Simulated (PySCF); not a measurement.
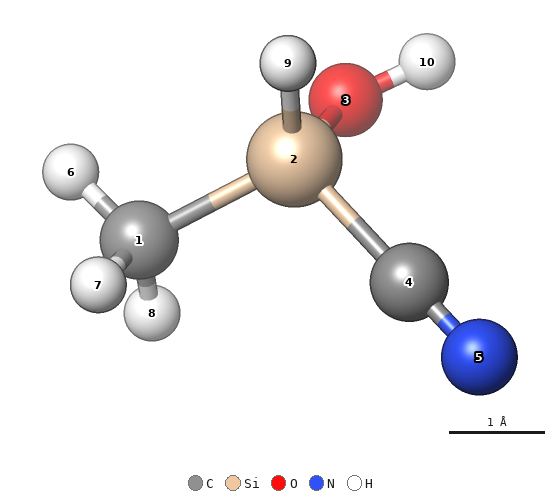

Fig. 1: The structure as given in the input (ball-and-stick view, seen at a tilt; atoms are numbered from 1 in the order of the input). Bond lengths as drawn: C–H 1.09 Å, C–N 1.15 Å, C–Si 1.88 to 1.89 Å, H–O 0.95 Å, H–Si 1.46 Å and O–Si 1.62 Å.

# NMR shielding calculation of C₂H₅NOSi

System: C₂H₅NOSi.
Method: GIAO PBE0/def2-TZVPP NMR shielding, non-relativistic, gas phase (PySCF 2.14.0).

The geometry comes from this level: GFN2-xTB. It belongs to a series of runs on one base structure; here: PBE0/def2-TZVPP; guess sap. Figures and captions count atoms from 1; the log counts them from 0 in places.

**Input**
```
{"job": {"kind": "nmr", "xc": "PBE0", "basis": "def2-TZVPP", "pop": true, "scf": {"guess": "sap"}}, "charge": 0, "multiplicity": 1}
C     -1.373732    -0.395123    -0.227516
Si     0.269447     0.270112     0.421944
O      0.494465     1.692686    -0.327583
C      1.634536    -0.923076    -0.064686
N      2.468867    -1.651624    -0.356446
H     -2.187768     0.280264     0.018161
H     -1.601320    -1.364387     0.205673
H     -1.354961    -0.509040    -1.308097
H      0.364492     0.399005     1.877653
H      1.294858     2.205836    -0.261631
```

The first line tells a small driver script what to run in PySCF; the rest is the geometry in Å.

Run as:
```bash
OMP_NUM_THREADS=1 python <driver script> task.json out
```

**What the program printed**
```
final grid: 83408 points
cycle   1  E = -496.1052723930  dE =  1.037e+00  |g| = 2.953e+00  |ddm| = 4.964e+00
cycle   2  E = -489.3726404787  dE =  6.733e+00  |g| = 5.240e+00  |ddm| = 6.232e+00
cycle   3  E = -498.1072953088  dE = -8.735e+00  |g| = 1.285e+00  |ddm| = 4.263e+00
cycle   4  E = -498.3404200906  dE = -2.331e-01  |g| = 8.079e-01  |ddm| = 1.041e+00
cycle   5  E = -498.4647893087  dE = -1.244e-01  |g| = 2.036e-01  |ddm| = 4.750e-01
cycle   6  E = -498.4744980521  dE = -9.709e-03  |g| = 4.208e-02  |ddm| = 1.643e-01
cycle   7  E = -498.4748025146  dE = -3.045e-04  |g| = 1.851e-02  |ddm| = 2.566e-02
cycle   8  E = -498.4748673013  dE = -6.479e-05  |g| = 4.526e-03  |ddm| = 1.121e-02
cycle   9  E = -498.4748719187  dE = -4.617e-06  |g| = 9.617e-04  |ddm| = 2.781e-03
cycle  10  E = -498.4748721189  dE = -2.002e-07  |g| = 2.573e-04  |ddm| = 6.882e-04
cycle  11  E = -498.4748721363  dE = -1.739e-08  |g| = 2.638e-05  |ddm| = 1.978e-04
cycle  12  E = -498.4748721364  dE = -1.381e-10  |g| = 8.355e-06  |ddm| = 2.136e-05
converged SCF energy = -498.4748721364

GIAO shielding tensors (ppm)
atom      isotropic    diamagn.    paramagn.     s11        s22        s33       span
  0 C      189.544     247.749     -58.205    177.750    193.555    197.327     19.577
  1 Si     367.248     875.136    -507.889    291.458    381.505    428.780    137.322
  2 O      301.668     379.740     -78.072    280.386    297.569    327.049     46.662
  3 C       62.477     265.626    -203.149    -51.168    -49.614    288.213    339.381
  4 N      -78.415     326.100    -404.515   -268.005   -258.782    291.542    559.547
  5 H       31.180      28.954       2.225     27.302     28.394     37.843     10.541
  6 H       31.599      29.068       2.531     27.654     28.593     38.550     10.897
  7 H       30.974      29.680       1.294     27.442     28.615     36.867      9.425
  8 H       26.330      29.648      -3.318     23.743     24.210     31.037      7.294
  9 H       30.226      30.623      -0.397     22.267     24.409     44.004     21.737
```

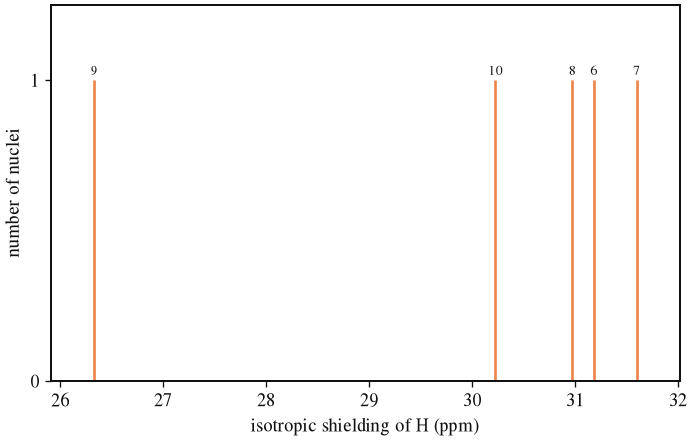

Fig. 2: Isotropic shieldings of the hydrogen nuclei in this fixed geometry, labelled by atom number; shielding grows to the right, so chemical shift grows to the left. The least shielded is H9 (26.3 ppm), the most shielded H7 (31.6 ppm).

**Summary**

```tsv
quantity	value
outcome	converged
total energy	−498.474872 hartree
HOMO	−9.28 eV
LUMO	−0.74 eV
dipole moment	3.32 D
isotropic shielding, C	62.5 to 189.5 ppm
isotropic shielding, Si	367.2 ppm
isotropic shielding, O	301.7 ppm
isotropic shielding, N	−78.4 ppm
isotropic shielding, H	26.3 to 31.6 ppm
hardware	1 CPU thread, shared host
wall time	24 s
peak memory	0.83 GiB
```

Settings chosen away from the usual ones: PBE0/def2-TZVPP; guess sap.

Hardware: one thread of Intel Xeon at 2.6 GHz. The machine was shared with other jobs.
